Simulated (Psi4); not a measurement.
Geometry relaxation of CuPH4 (part 1 of 3)

The run: geometry relaxation of CuPH4 (Cu(PH3)H). Method and program: CAM-B3LYP/def2-SVP, RKS (Psi4 1.11).

The run did not end well. The geometry comes from this level: GFN2-xTB.

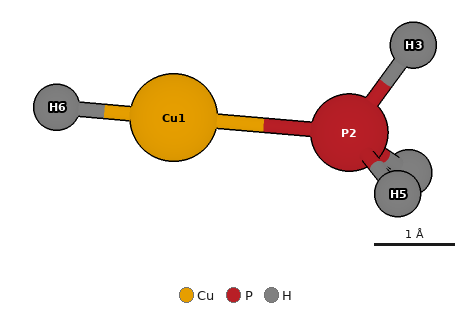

Figure 1. The structure as given in the input (ball-and-stick view, seen at a tilt; atoms are numbered from 1 in the order of the input). Sticks mark near contacts. Bond lengths as drawn: Cu–H 1.49 Å, Cu–P 2.23 Å and H–P 1.38 Å.

What the run reported

| quantity | value |
| --- | --- |
| outcome | stopped at the time limit |
| hardware | 1 thread of Intel Xeon (Sapphire Rapids), 16 GiB of memory available, shared host |
| wall time | 4.2 min |
| peak memory | 0.33 GiB |

Diagnosis

The run was cut off by its time limit, so the output is incomplete.

Input file (calc.py)
```python
import psi4

psi4.set_memory(1600000000)
psi4.set_num_threads(1)
psi4.set_output_file('output.dat', False)

molecule = psi4.geometry("""
Cu     0.002430     0.011570    -1.604250
P      0.002060     0.001380     0.629190
H      0.764920    -0.902690     1.347910
H     -1.158390    -0.223770     1.349940
H      0.391290     1.101950     1.370540
H     -0.002310     0.011560    -3.093330
symmetry c1
""")

options = {'basis': 'def2-SVP', 'puream': True, 'scf_type': 'pk', 'dft_radial_points': 35, 'dft_spherical_points': 110, 'g_convergence': 'gau_tight', 'geom_maxiter': 50}
psi4.set_options(options)

result = psi4.optimize('cam-b3lyp', molecule=molecule)
print(f'cam-b3lyp energy: {result:.10f} Eh')
print(molecule.to_string(dtype='xyz', units='Angstrom'))
for k, v in sorted(psi4.core.scalar_variables().items()):
    print(f'{k:45s} {v:18.10f}')
```

Launch command:
```bash
python calc.py
```

What the program printed
```
Psi4 1.11 release

gradient() will perform analytic gradient computation.

   => Loading Basis Set <=

    Name: DEF2-SVP
    Role: ORBITAL
    Keyword: BASIS

         ---------------------------------------------------------
                                   SCF
                              RKS Reference
                        1 Threads,   1525 MiB Core
         ---------------------------------------------------------

  ==> Geometry <==

    Molecular point group: c1
    Full point group: C1

    Geometry (in Angstrom), charge = 0, multiplicity = 1:

       Center              X                  Y                   Z               Mass
    ------------   -----------------  -----------------  -----------------  -----------------
         CU           0.000263251904     0.003832311380    -0.782439457338    62.929597720000
         P           -0.000106748096    -0.006357688620     1.451000542662    30.973761998420
         H            0.762753251904    -0.910427688620     2.169720542662     1.007825032230
         H           -1.160556748096    -0.231507688620     2.171750542662     1.007825032230
         H            0.389123251904     1.094212311380     2.192350542662     1.007825032230
         H           -0.004476748096     0.003822311380    -2.271519457338     1.007825032230

  Running in c1 symmetry.

  Rotational constants: A =      4.02136  B =      0.13445  C =      0.13445 [cm^-1]
  Rotational constants: A = 120557.28051  B =   4030.81628  C =   4030.79134 [MHz]
  Nuclear repulsion =  148.284566554973424

  Charge       = 0
  Multiplicity = 1
  Electrons    = 48
  Nalpha       = 24
  Nbeta        = 24

  ==> Algorithm <==

  SCF Algorithm Type is PK.
  DIIS enabled.
  MOM disabled.
  Fractional occupation disabled.
  Guess Type is SAD.
  Energy threshold   = 1.00e-08
  Density threshold  = 1.00e-08
  Integral threshold = 1.00e-12

  ==> Primary Basis <==

  Basis Set: DEF2-SVP
    Blend: DEF2-SVP
    Number of shells: 31
    Number of basis functions: 69
    Number of Cartesian functions: 75
    Spherical Harmonics?: true
    Max angular momentum: 3

  ==> DFT Potential <==

   => LibXC <=

    Version 7.1.2

   => Composite Functional: CAM-B3LYP <=

    CAM-B3LYP Hyb-GGA Exchange-Correlation Functional

    Deriv               =              1
    GGA                 =           TRUE
    Meta                =          FALSE

    Exchange Hybrid     =           TRUE
    MP2 Hybrid          =          FALSE

   => Exchange Functionals <=

    0.3500         Becke 88 [omega = 0.3300]
    0.4600   Short-range recipe for B88 functional - erf [omega = 0.3300]

   => Exact (HF) Exchange <=

    0.4600            HF,LR [omega = 0.3300]
    0.1900               HF

   => Correlation Functionals <=

    0.1900   Vosko, Wilk & Nusair (VWN5)
    0.8100   Lee, Yang & Parr

   => LibXC Density Thresholds  <==

    XC_HYB_GGA_XC_CAM_B3LYP:  1.00E-14

   => Molecular Quadrature <=

    Radial Scheme          =       TREUTLER
    Pruning Scheme         =           NONE
    Nuclear Scheme         =       TREUTLER

    Blocking Scheme        =         OCTREE
    BS radius alpha        =              1
    Pruning alpha          =              1
    Radial Points          =             35
    Spherical Points       =            110
    Total Points           =          22722
    Total Blocks           =            235
    Max Points             =            256
    Max Functions          =             69
    Weights Tolerance      =       1.00E-15

  ==> Integral Setup <==

  Using in-core PK algorithm.
   Calculation information:
      Number of atoms:                   6
      Number of AO shells:              31
      Number of primitives:             67
      Number of atomic orbitals:        75
      Number of basis functions:        69

      Integral cutoff                 1.00e-12
      Number of threads:                 1

  Performing in-core PK
  Using 8751960 doubles for integral storage.
  We computed 110355 shell quartets total.
  Whereas there are 123256 unique shell quartets.

  Computing range-separated integrals for PK
  We computed 110355 wK shell quartets total.
  Whereas there are 123256 wK unique shell quartets.

  ==> DiskJK: Disk-Based J/K Matrices <==

    J tasked:                  Yes
    K tasked:                  Yes
    wK tasked:                 Yes
    Omega:               3.300E-01
    Memory [MiB]:             1109
    Schwarz Cutoff:          1E-12

  Cached 100.0% of DFT collocation blocks in 0.034 [GiB].

  Minimum eigenvalue in the overlap matrix is 1.3433159904E-02.
  Reciprocal condition number of the overlap matrix is 2.9886012935E-03.
    Using symmetric orthogonalization.

  ==> Pre-Iterations <==

  SCF Guess: Superposition of Atomic Densities via on-the-fly atomic UHF (no occupation information).

   -------------------------
    Irrep   Nso     Nmo
   -------------------------
     A         69      69
   -------------------------
    Total      69      69
   -------------------------

  ==> Iterations <==

                        Total Energy        Delta E     RMS |[F,P]|

   @RKS iter SAD: -1981.17007449341986   -1.98117e+03   0.00000e+00
   @RKS iter   1: -1981.65252926622702   -4.82455e-01   3.13983e-02 ADIIS/DIIS
   @RKS iter   2: -1942.31422229104646    3.93383e+01   8.15004e-02 ADIIS/DIIS
   @RKS iter   3: -1983.45715893842930   -4.11429e+01   2.16791e-02 ADIIS/DIIS
   @RKS iter   4: -1984.00791742585693   -5.50758e-01   1.70182e-03 ADIIS/DIIS
   @RKS iter   5: -1984.01360067218138   -5.68325e-03   2.16625e-04 ADIIS/DIIS
   @RKS iter   6: -1984.01372645702941   -1.25785e-04   2.85774e-04 ADIIS/DIIS
   @RKS iter   7: -1984.01382397776615   -9.75207e-05   9.25197e-05 DIIS
   @RKS iter   8: -1984.01383513563974   -1.11579e-05   5.81003e-06 DIIS
   @RKS iter   9: -1984.01383520929835   -7.36586e-08   2.13222e-06 DIIS
   @RKS iter  10: -1984.01383522030915   -1.10108e-08   3.91096e-07 DIIS
   @RKS iter  11: -1984.01383522121546   -9.06311e-10   8.88459e-08 DIIS
   @RKS iter  12: -1984.01383522126321   -4.77485e-11   1.52262e-08 DIIS
   @RKS iter  13: -1984.01383522126275    4.54747e-13   5.41906e-09 DIIS
  Energy and wave function converged.

  ==> Post-Iterations <==

   Electrons on quadrature grid:
      Ntotal   =   48.0010925894 ; deviation = 1.093e-03

    Orbital Energies [Eh]
    ---------------------

    Doubly Occupied:

       1A   -323.092710     2A    -77.178823     3A    -38.889013
       4A    -34.109222     5A    -34.104122     6A    -34.104107
       7A     -6.680641     8A     -4.847038     9A     -4.847036
      10A     -4.843293    11A     -4.346446    12A     -2.849241
      13A     -2.836892    14A     -2.836868    15A     -0.785285
      16A     -0.502976    17A     -0.502660    18A     -0.450524
      19A     -0.336119    20A     -0.329432    21A     -0.329414
      22A     -0.320860    23A     -0.320712    24A     -0.265981

    Virtual:

      25A      0.040040    26A      0.040073    27A      0.043677
      28A      0.116701    29A      0.147287    30A      0.178062
      31A      0.178674    32A      0.314115    33A      0.350920
      34A      0.351052    35A      0.466681    36A      0.524386
      37A      0.524652    38A      0.543939    39A      0.664250
      40A      0.683259    41A      0.683631    42A      0.713264
      43A      0.949888    44A      0.973080    45A      0.973523
      46A      1.136821    47A      1.137319    48A      1.162505
      49A      1.164073    50A      1.425714    51A      1.533189
      52A      1.533565    53A      1.584098    54A      1.708239
      55A      1.708460    56A      1.801965    57A      1.802426
      58A      1.830312    59A      2.153374    60A      2.203452
      61A      2.294835    62A      2.296191    63A      5.891527
      64A      5.892436    65A      5.896164    66A      5.896173
      67A      5.898237    68A      5.898239    69A      5.972666

    Final Occupation by Irrep:
              A
    DOCC [    24 ]
    NA   [    24 ]
    NB   [    24 ]

  @RKS Final Energy: -1984.01383522126275

   => Energetics <=

    Nuclear Repulsion Energy =            148.2845665549734235
    One-Electron Energy =               -3056.1092926291330514
    Two-Electron Energy =                 994.8908521689118061
    DFT Exchange-Correlation Energy =     -71.0799613160149590
    Empirical Dispersion Energy =           0.0000000000000000
    VV10 Nonlocal Energy =                  0.0000000000000000
    Total Energy =                      -1984.0138352212627524

Computation Completed

Properties will be evaluated at   0.000000,   0.000000,   0.000000 [a0]

Properties computed using the SCF density matrix

 Multipole Moments:

 ------------------------------------------------------------------------------------
     Multipole            Electronic (a.u.)      Nuclear  (a.u.)        Total (a.u.)
 ------------------------------------------------------------------------------------

 L = 1.  Multiply by 2.5417464519 to convert [e a0] to [Debye]
 Dipole X            :          0.0164596           -0.0134622            0.0029973
 Dipole Y            :          0.0470920           -0.0531562           -0.0060642
 Dipole Z            :         -4.0228394            6.3051960            2.2823566
 Magnitude           :                                                    2.2823667

 ------------------------------------------------------------------------------------

	total time  =          5 seconds =       0.08 minutes

         ------------------------------------------------------------
                                   SCF GRAD
         ------------------------------------------------------------

  ==> Geometry <==

    Molecular point group: c1
    Full point group: C1

    Geometry (in Angstrom), charge = 0, multiplicity = 1:

       Center              X                  Y                   Z               Mass
    ------------   -----------------  -----------------  -----------------  -----------------
         CU           0.000263251904     0.003832311380    -0.782439457338    62.929597720000
         P           -0.000106748096    -0.006357688620     1.451000542662    30.973761998420
         H            0.762753251904    -0.910427688620     2.169720542662     1.007825032230
         H           -1.160556748096    -0.231507688620     2.171750542662     1.007825032230
         H            0.389123251904     1.094212311380     2.192350542662     1.007825032230
         H           -0.004476748096     0.003822311380    -2.271519457338     1.007825032230

  Nuclear repulsion =  148.284566554973424

  ==> Basis Set <==

  Basis Set: DEF2-SVP
    Blend: DEF2-SVP
    Number of shells: 31
    Number of basis functions: 69
    Number of Cartesian functions: 75
    Spherical Harmonics?: true
    Max angular momentum: 3

  ==> DirectJKGrad: Integral-Direct SCF Gradients <==

    Gradient:                    1
    J tasked:                  Yes
    K tasked:                  Yes
    wK tasked:                 Yes
    Omega:               3.300E-01
    Integrals threads:           1
    Schwarz Cutoff:          1E-12

   => Molecular Quadrature <=

    Radial Scheme          =       TREUTLER
    Pruning Scheme         =           NONE
    Nuclear Scheme         =       TREUTLER

    Blocking Scheme        =         OCTREE
    BS radius alpha        =              1
    Pruning alpha          =              1
    Radial Points          =             35
    Spherical Points       =            110
    Total Points           =          22722
    Total Blocks           =            235
    Max Points             =            256
    Max Functions          =             69
    Weights Tolerance      =       1.00E-15

  -Total Gradient:
     Atom            X                  Y                   Z
    ------   -----------------  -----------------  -----------------
       1        0.000003850564    -0.000057561593    -0.005574184691
       2        0.000344021657     0.000570649413     0.013137210654
       3       -0.010147827623     0.011824646962    -0.004435277577
       4        0.015287404819     0.002820555891    -0.004338670141
       5       -0.005444717916    -0.015263286023    -0.004919180599
       6       -0.000020869718    -0.000028318009     0.006381387513

	total time  =          6 seconds =       0.10 minutes

    			-----------------------------------------

    			 OPTKING 3.0: for geometry optimizations

    			        with contributions from

    			-----------------------------------------

	                            ===> Fragment 1 <==

	 Z (Atomic Numbers)          Masses                          Geom
	      29.000000            62.929598          0.00049747  0.00724202 -1.47859628
	      15.000000            30.973762         -0.00020172 -0.01201429  2.74199363
	       1.000000             1.007825          1.44139475 -1.72045899  4.10017759
	       1.000000             1.007825         -2.19313441 -0.43748613  4.10401374
	       1.000000             1.007825          0.73533638  2.06776159  4.14294210
	       1.000000             1.007825         -0.00845983  0.00722312 -4.29254966

	 - Coordinate -           - BOHR/RAD -       - ANG/DEG -
	 R(1,2)           =         4.220634           2.233463
	 R(1,6)           =         2.813968           1.489088
	 R(2,3)           =         2.615654           1.384145
	 R(2,4)           =         2.616310           1.384492
	 R(2,5)           =         2.613262           1.382879
	 B(1,2,3)         =         2.120149         121.475598
	 B(1,2,4)         =         2.119362         121.430475
	 B(1,2,5)         =         2.132240         122.168334
	 L(2,1,6)         =         3.135928         179.675422
	 l(2,1,6)         =         3.141593         180.000000
	 B(3,2,4)         =         1.656320          94.900135
	 B(3,2,5)         =         1.657232          94.952408
	 B(4,2,5)         =         1.657161          94.948340

	        --- Internal Coordinate Step in ANG or DEG, aJ/ANG or AJ/DEG ---
	-------------------------------------------------------------------------------
	           Coordinate      Previous         Force          Change          New
	           ----------      --------        ------          ------        ------
	               R(1,2)       2.23346        0.00596        0.00215       2.23561
	               R(1,6)       1.48909        0.05223        0.01887       1.50796
	               R(2,3)       1.38414        0.12904        0.03511       1.41925
	               R(2,4)       1.38449        0.12813        0.03489       1.41938
	               R(2,5)       1.38288        0.13444        0.03644       1.41932
	             B(1,2,3)     121.47560       -0.00029       -1.36029     120.11531
	             B(1,2,4)     121.43047       -0.00030       -1.37256     120.05791
	             B(1,2,5)     122.16833       -0.00034       -1.55265     120.61569
	             L(2,1,6)     179.67542        0.00001        0.05120     179.72662
	             l(2,1,6)     180.00000       -0.00000       -0.00478     179.99522
	             B(3,2,4)      94.90013        0.00043        1.95504      96.85518
	             B(3,2,5)      94.95241        0.00040        1.84375      96.79615
	             B(4,2,5)      94.94834        0.00042        1.90631      96.85465
	-------------------------------------------------------------------------------
```
